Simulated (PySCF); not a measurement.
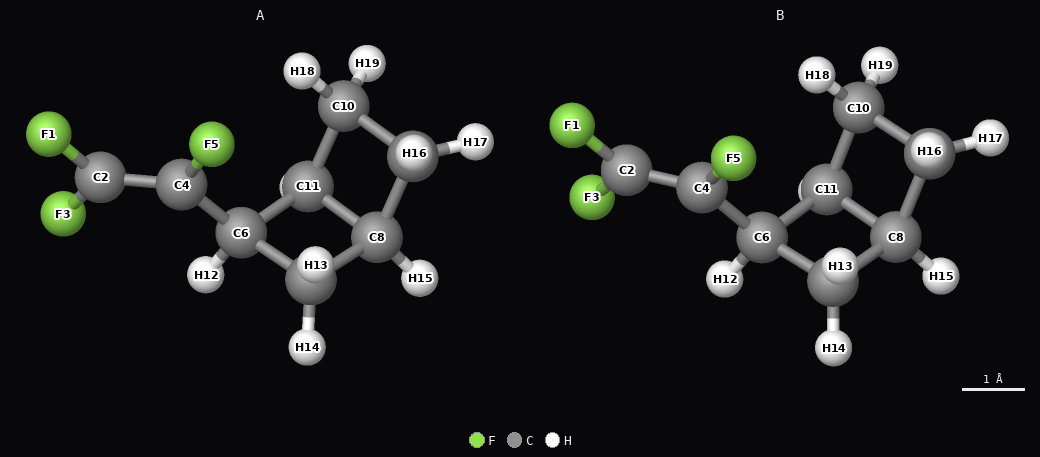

Two geometries of C$_{8}$H$_{9}$F$_{3}$, drawn at one scale. One is the start of a relaxation, the other its converged end. Style: ball-and-stick. Shown face on.

All numbers below come from PySCF 2.14.0, density-fitted response routines, PBE0-D3(BJ)/def2-SVP geometry optimisation, gas phase. 

Which of the two is the end point?

Answer. Structure A is the relaxed one. The start comes from GFN2-xTB. Its atoms were then displaced at random by about 0.01 Å. Over 8 geometry steps the energy falls by 18.0 kJ/mol. The largest move after the best rigid fit is that of an F atom, 0.33 Å. Largest moves by element: F 0.33 Å, C 0.16 Å, H 0.13 Å. Near-neighbour distances that change, for instance: C–C 1.291 → 1.334 Å, C–C 1.510 → 1.480 Å, C–H 1.073 → 1.099 Å, C–C 1.532 → 1.558 Å. Bond angles that change, for instance: C–C–F 119.9° → 117.3°, F–C–C 127.5° → 125.0°, F–C–C 114.5° → 116.8°.

Time and hardware: the PBE0-D3(BJ)/def2-SVP geometry optimisation behind this (20 atoms in its input) needed 2.3 min of wall time on 2 threads of Intel Xeon Platinum 8259CL, with a peak memory of 0.99 GiB. The host was shared with other jobs, which can slow a run.
